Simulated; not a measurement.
# Geometry relaxation of BSiNH₈ (part 1 of 2)

- system: BSiNH₈
- method: RHF/def2-SVP

The input holds or restrains some coordinates. It belongs to a series of runs on one base structure; here: pulled along the bonds that form and break, towards end A. Figures and captions count atoms from 1; the log counts them from 0 in places.

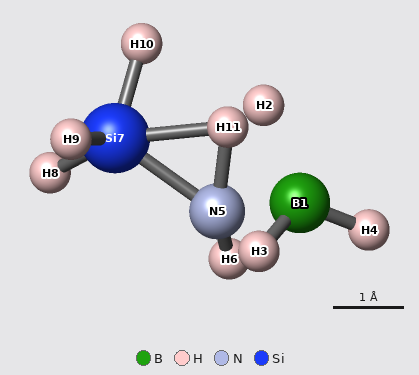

**Figure 1.** The structure as given in the input (ball-and-stick view, seen at a tilt; atoms are numbered from 1 in the order of the input). Bond lengths as drawn: B–H 1.19 Å, H–N 1.06 to 1.30 Å, H–Si 1.46 to 1.70 Å and N–Si 1.82 Å.

## Results in brief

| quantity | value |
| --- | --- |
| outcome | converged under the restraints of the input |
| total energy | −10137.5149 eV |
| mean-field energy | −10137.5149 eV |
| largest force (length of the vector) at the end, held atoms and coordinates included | 1.371 eV/Å |
| hardware | 1 thread of AMD EPYC (Zen 5), 32 GiB of memory available, shared host |
| wall time | 9.5 s |
| peak memory | 0.16 GiB |

## The input
```yaml
crystal:
  periodic: [false, false, false]
  atoms:
    - { symbol: B, position_ang: [0.0, 0.0, 0.0] }
    - { symbol: H, position_ang: [0.0, 0.0, 1.54] }
    - { symbol: H, position_ang: [1.0305, 0.0, -0.595] }
    - { symbol: H, position_ang: [-1.0305, 0.0, -0.595] }
    - { symbol: "N", position_ang: [0.0773, -1.7539, 0.5833] }
    - { symbol: H, position_ang: [-0.441, -2.5119, 0.0539] }
    - { symbol: Si, position_ang: [1.0434, -2.1779, 2.0663] }
    - { symbol: H, position_ang: [1.2276, -3.6248, 2.1308] }
    - { symbol: H, position_ang: [2.3474, -1.5244, 2.0018] }
    - { symbol: H, position_ang: [0.3313, -1.7252, 3.2578] }
    - { symbol: H, position_ang: [0.0395, -0.8969, 1.5631] }
basis:
  gaussian: { orbitals: def2-SVP }
hamiltonian:
  xc: hf
relax:
  f_tol: 0.15
  max_steps: 25
  restrain:
    - { distance: [0, 4], at: 2.75, k: 30.0 }
    - { distance: [10, 1], at: 1.86, k: 30.0 }
    - { distance: [0, 1], at: 1.19, k: 30.0 }
    - { distance: [10, 4], at: 1.06, k: 30.0 }
```

Launch command:
```bash
dft run input.yaml --threads 1 --pin off --max-ram 2048MiB --backend cpu --events-out ev --progress --plain --runs-dir out
```

## The program's output
```
The last accepted step is kept in [file] (removed where the run ends without a failure and the disk answers)
Engine: dft, x86_64-unknown-linux-gnu
Functional definition: HF
  exchange = exact_x
  correlation = 0
939 factors; integrals over basis functions are off by at most 6.1e-4 eV
mean field evaluation 1: about -10129.7450 eV, gradient 3.1e1 eV
mean field evaluation 2: about -10129.8168 eV, gradient 3.1e1 eV
mean field evaluation 4: about -10132.5463 eV, gradient 3.7e0 eV
mean field evaluation 8: about -10132.6025 eV, gradient 1.5e-1 eV
mean field -10132.60274439 eV, -372.3662827315 hartree, gradient 1.8e-5 eV, S^2 0.000000; 0 other end points of the search recorded, 0 dependent functions left out
the calculation of the forces begins
reference -10132.60274439 eV, -372.3662827315 hartree; 17, 17 occupied and 69, 69 virtual orbitals, 939 factors
relax step   1: F+E_penalty+E_count = -10132.60274439 eV  Δ(F+E_penalty+E_count) = +0.000e0 eV  max|allowed force component| = 5.150e0 eV/Å  E_restraint = 28.74848245 eV  max|allowed force component, restraints' pulls added| = 3.287e1 eV/Å  Δτ_max = 0.0000 Å  (36 SCF iters, accepted)
  distance B 0 - N 4 = 1.8500 Å
  distance H 10 - H 1 = 0.8981 Å
  distance B 0 - H 1 = 1.5400 Å
  distance H 10 - N 4 = 1.3023 Å
these checks for a lower state are left out or cut short: starts, cluster_reference, orbital_swaps, neighbouring_geometries, increment
940 factors; integrals over basis functions are off by at most 1.2e-3 eV
mean field evaluation 16: about -10133.3824 eV, gradient 3.9e-1 eV
mean field -10133.38290198 eV, -372.3949529942 hartree, gradient 3.6e-5 eV, S^2 0.000000; 0 other end points of the search recorded, 0 dependent functions left out
[... from here on the field's lines of each further geometry are left out, up to the last ...]
relax step   2: F+E_penalty+E_count = -10133.38290198 eV  Δ(F+E_penalty+E_count) = -7.802e-1 eV  max|allowed force component| = 4.928e0 eV/Å  E_restraint = 14.12286442 eV  max|allowed force component, restraints' pulls added| = 2.336e1 eV/Å  Δτ_max = 0.1948 Å  (35 SCF iters, accepted)
relax step   3: F+E_penalty+E_count = -10134.58029148 eV  Δ(F+E_penalty+E_count) = -1.197e0 eV  max|allowed force component| = 4.087e0 eV/Å  E_restraint = 4.17651672 eV  max|allowed force component, restraints' pulls added| = 1.063e1 eV/Å  Δτ_max = 0.1948 Å  (31 SCF iters, accepted)
relax step   4: F+E_penalty+E_count = -10135.63346375 eV  Δ(F+E_penalty+E_count) = -1.053e0 eV  max|allowed force component| = 2.664e0 eV/Å  E_restraint = 0.33212136 eV  max|allowed force component, restraints' pulls added| = 2.929e0 eV/Å  Δτ_max = 0.1947 Å  (30 SCF iters, accepted)
relax step   5: F+E_penalty+E_count = -10136.63659147 eV  Δ(F+E_penalty+E_count) = -1.003e0 eV  max|allowed force component| = 3.401e0 eV/Å  E_restraint = 0.05797501 eV  max|allowed force component, restraints' pulls added| = 1.894e0 eV/Å  Δτ_max = 0.1913 Å  (30 SCF iters, accepted)
relax step   6: F+E_penalty+E_count = -10137.02286592 eV  Δ(F+E_penalty+E_count) = -3.863e-1 eV  max|allowed force component| = 3.053e0 eV/Å  E_restraint = 0.01861450 eV  max|allowed force component, restraints' pulls added| = 2.898e0 eV/Å  Δτ_max = 0.1907 Å  (28 SCF iters, accepted)
relax step   7: F+E_penalty+E_count = -10137.29862283 eV  Δ(F+E_penalty+E_count) = -2.758e-1 eV  max|allowed force component| = 1.826e0 eV/Å  E_restraint = 0.01394882 eV  max|allowed force component, restraints' pulls added| = 1.081e0 eV/Å  Δτ_max = 0.2000 Å  (29 SCF iters, accepted)
relax step   8: F+E_penalty+E_count = -10137.41526644 eV  Δ(F+E_penalty+E_count) = -1.166e-1 eV  max|allowed force component| = 1.286e0 eV/Å  E_restraint = 0.02294534 eV  max|allowed force component, restraints' pulls added| = 2.241e-1 eV/Å  Δτ_max = 0.2000 Å  (30 SCF iters, accepted)
relax step   9: F+E_penalty+E_count = -10137.45541895 eV  Δ(F+E_penalty+E_count) = -4.015e-2 eV  max|allowed force component| = 1.201e0 eV/Å  E_restraint = 0.02380510 eV  max|allowed force component, restraints' pulls added| = 2.468e-1 eV/Å  Δτ_max = 0.1975 Å  (30 SCF iters, accepted)
relax step  10: F+E_penalty+E_count = -10137.47349716 eV  Δ(F+E_penalty+E_count) = -1.808e-2 eV  max|allowed force component| = 1.180e0 eV/Å  E_restraint = 0.04047271 eV  max|allowed force component, restraints' pulls added| = 8.687e-1 eV/Å  Δτ_max = 0.1946 Å  (29 SCF iters, accepted)
relax step  11: F+E_penalty+E_count = -10137.50270474 eV  Δ(F+E_penalty+E_count) = -2.921e-2 eV  max|allowed force component| = 1.222e0 eV/Å  E_restraint = 0.01993048 eV  max|allowed force component, restraints' pulls added| = 1.256e-1 eV/Å  Δτ_max = 0.1996 Å  (28 SCF iters, accepted)
relax step  12: F+E_penalty+E_count = -10137.48217713 eV  Δ(F+E_penalty+E_count) = +2.053e-2 eV  max|allowed force component| = 1.501e0 eV/Å  E_restraint = 0.01964736 eV  max|allowed force component, restraints' pulls added| = 5.935e-1 eV/Å  Δτ_max = 0.1566 Å  (29 SCF iters, rejected (line search))
relax step  13: F+E_penalty+E_count = -10137.50906912 eV  Δ(F+E_penalty+E_count) = -6.364e-3 eV  max|allowed force component| = 1.244e0 eV/Å  E_restraint = 0.01975907 eV  max|allowed force component, restraints' pulls added| = 7.912e-2 eV/Å  Δτ_max = 0.0781 Å  (29 SCF iters, accepted)
relax step  14: F+E_penalty+E_count = -10137.51501868 eV  Δ(F+E_penalty+E_count) = -5.950e-3 eV  max|allowed force component| = 1.271e0 eV/Å  E_restraint = 0.02165436 eV  max|allowed force component, restraints' pulls added| = 1.649e-1 eV/Å  Δτ_max = 0.0990 Å  (29 SCF iters, accepted)
the calculation of the forces begins
reference -10137.51488275 eV, -372.5468004868 hartree; 17, 17 occupied and 69, 69 virtual orbitals, 939 factors
relax step  15: F+E_penalty+E_count = -10137.51488275 eV  Δ(F+E_penalty+E_count) = +1.359e-4 eV  max|allowed force component| = 1.294e0 eV/Å  E_restraint = 0.01942650 eV  max|allowed force component, restraints' pulls added| = 1.008e-1 eV/Å  Δτ_max = 0.0416 Å  (30 SCF iters, accepted)
```

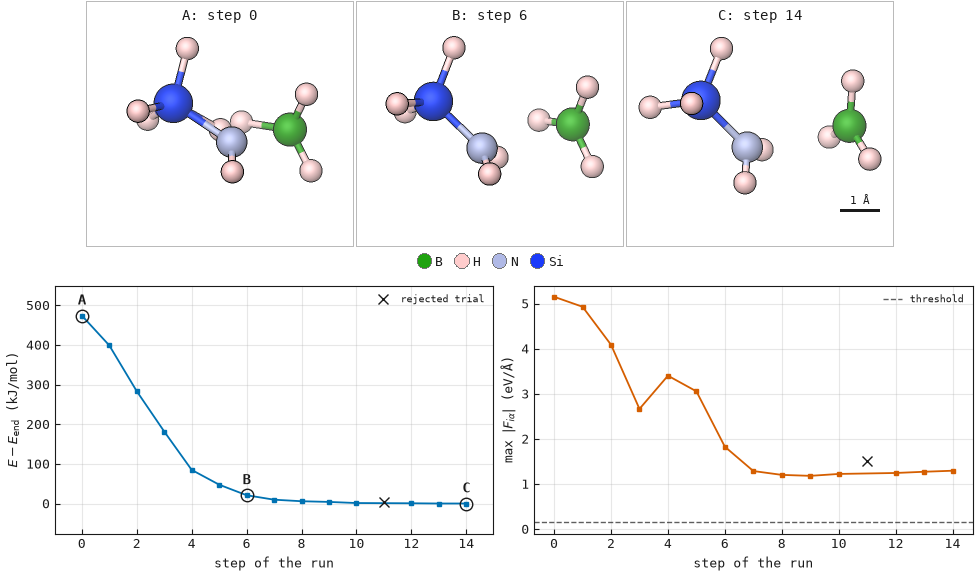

**Figure 2.** Frames of the restrained relaxation (ball-and-stick view, seen at a tilt) above the curves, on which the letters mark them (the first geometry is step 0 here and step 1 in the log).

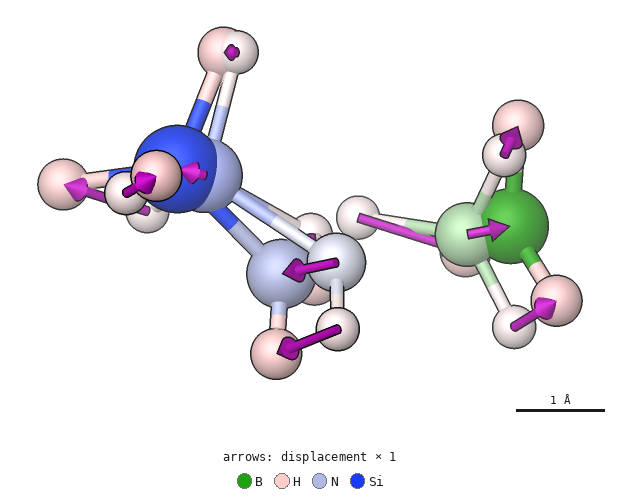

**Figure 3.** Start (faint) and end (solid) with the displacements as pink arrows, at true length (ball-and-stick view, seen at a tilt). The two geometries are laid on each other by the best rigid fit. The largest move after the best rigid fit is that of H2, 1.30 Å. Largest moves by element: H 1.30 Å, N 0.80 Å, B 0.51 Å, Si 0.37 Å. Among the contacts that change: Si7–H11 1.704 → 2.428 Å, B1–H2 1.540 → 1.195 Å, N5–H11 1.302 → 1.028 Å, N5–Si7 1.820 → 1.739 Å. New bonds form: B1–H2 (1.54 → 1.20 Å). Among the angles that change: Si7–N5–H11 63.6° → 120.5°, H6–N5–H11 146.3° → 110.2°, N5–Si7–H10 109.5° → 114.4°. The energy falls by 473.9 kJ/mol in 14 geometry steps. The largest force component goes from 5.1 to 1.3 eV/Å. The line search rejected the trial step at point 11 (counted from 0) and went back. (Atoms are counted from 1 in the order of the input.)

```
  distance B 0 - N 4 = 2.7428 Å
  distance H 10 - H 1 = 1.8733 Å
  distance B 0 - H 1 = 1.1952 Å
  distance H 10 - N 4 = 1.0278 Å
939 factors; integrals over basis functions are off by at most 7.3e-4 eV
mean field -10137.51488275 eV, -372.5468004868 hartree, gradient 2.5e-5 eV, S^2 0.000000; 1 other end points of the search recorded, 0 dependent functions left out
the calculation of the forces begins
reference -10137.51488275 eV, -372.5468004868 hartree; 17, 17 occupied and 69, 69 virtual orbitals, 939 factors
Total energy: -10137.51488275 eV, -372.5468004868 hartree
Atom 0 at     0.052358     0.340785    -0.360914 Å, force     0.007661    -0.144133    -0.034754 eV/Å
Atom 1 at    -0.569422     0.687498     0.599134 Å, force    -0.056289     0.369603    -0.117209 eV/Å
Atom 2 at     1.234746     0.524564    -0.398520 Å, force    -0.000022    -0.031271     0.012628 eV/Å
Atom 3 at    -0.530537    -0.087850    -1.317886 Å, force     0.028519    -0.005370     0.051879 eV/Å
Atom 4 at    -0.131272    -1.836105     1.297475 Å, force    -0.485647     1.008120     0.111373 eV/Å
Atom 5 at    -0.830089    -2.461366     0.933905 Å, force     0.100847     0.082983     0.061709 eV/Å
Atom 6 at     1.189443    -2.469601     2.234559 Å, force     0.016241    -0.038312    -0.053401 eV/Å
Atom 7 at     1.660900    -3.705474     1.558186 Å, force    -0.022474     0.090856     0.058575 eV/Å
Atom 8 at     2.269305    -1.455164     2.283088 Å, force    -0.050018    -0.043678     0.005182 eV/Å
Atom 9 at     0.836510    -2.819921     3.638060 Å, force     0.008424     0.004715    -0.058257 eV/Å
Atom 10 at    -0.556441    -0.932365     1.539913 Å, force     0.452758    -1.293513    -0.037726 eV/Å
Dipole moment:    -0.225580    -0.077705     0.101751 e Å
```

## Trajectory as extended XYZ (Å, eV, eV/Å), 15 frames, from step=1 to step=15
```
11
Properties=species:S:1:pos:R:3:forces:R:3 step=1 energy=-10132.60274
B     0.0000    0.0000    0.0000    0.7056  -5.1500   1.4394
H     0.0000    0.0000    1.5400    0.1664   3.7618  -0.5516
H     1.0305    0.0000   -0.5950    0.3691   1.5339   0.4570
H    -1.0305    0.0000   -0.5950   -0.5249   1.1092   0.7470
N     0.0773   -1.7539    0.5833    0.7426  -1.3063   0.0757
H    -0.4410   -2.5119    0.0539    0.7790   1.4539   1.7455
Si    1.0434   -2.1779    2.0663    0.9080  -2.0966  -1.6200
H     1.2276   -3.6248    2.1308   -0.0370  -0.4061   0.0828
H     2.3474   -1.5244    2.0018    0.2894   0.2271   0.1171
H     0.3313   -1.7252    3.2578   -0.1382   0.1424   0.4446
H     0.0395   -0.8969    1.5631   -3.2599   0.7305  -2.9374
11
Properties=species:S:1:pos:R:3:forces:R:3 step=2 energy=-10133.38290
B     0.0000    0.1059    0.0238    0.5345  -2.7474   2.2665
H    -0.0050    0.1790    1.4633    0.0307   2.2822  -2.5591
H     1.0316    0.0168   -0.5883    0.0332   1.1159   0.4007
H    -1.0331    0.0126   -0.5856   -0.1538   0.7282   0.5735
N     0.0883   -1.8761    0.6433    2.4454   2.3302   2.7883
H    -0.4427   -2.5212    0.0640   -0.6578   0.5800   1.4321
Si    1.0618   -2.2063    2.0727    1.3124  -2.5469  -0.7191
H     1.2291   -3.6344    2.1330    0.2745  -0.8918   0.4403
H     2.3505   -1.5224    2.0026    0.2422   0.2259   0.0345
H     0.3319   -1.7254    3.2596    0.0268   0.1145   0.2706
H     0.0133   -1.0434    1.5186   -4.0880  -1.1908  -4.9284
```
